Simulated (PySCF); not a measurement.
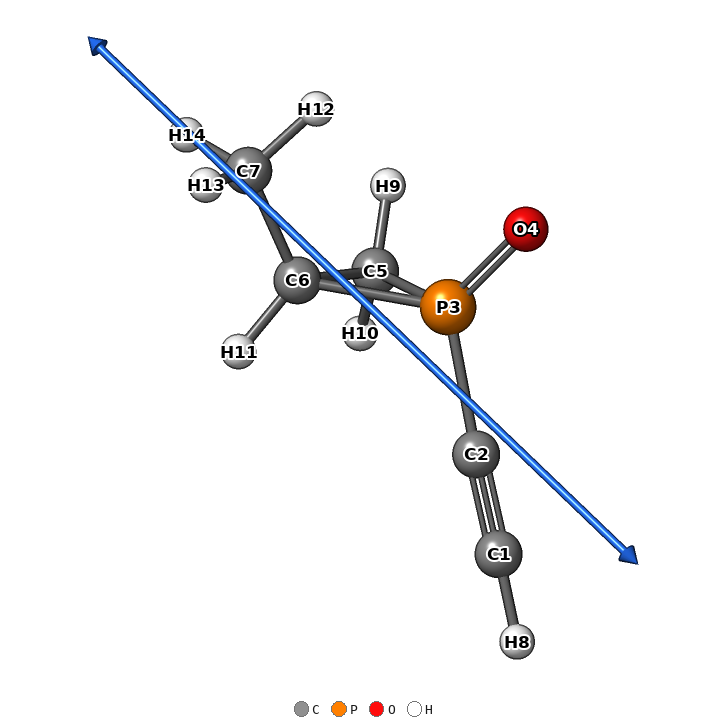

The double arrow shows the direction of the transition dipole to excited singlet state 2 (its length means nothing). The geometry was computed by an optimisation with GFN2-xTB. No frequency run is at hand to confirm it as a minimum. Method: TDDFT B3LYP/def2-SVPD, vertical, gas phase, core orbitals frozen in the response (PySCF 2.14.0).

> Where does the transition lie, and how strong is it?

5.40 eV (229 nm), oscillator strength 0.10, mainly HOMO → LUMO (weight 0.63); transition dipole 2.26 D.

The geometry is semi-empirical. Around P such bond lengths and angles can be off by a tenth of an ångström or more and by several degrees, and values that hang on the shape move with them.

Run time: the TDDFT B3LYP/def2-SVPD run behind this (14 atoms in its input) took 32 s of wall time on one thread of Arm Neoverse V1, with a peak memory of 0.81 GiB. The host was shared, so the time is rough.
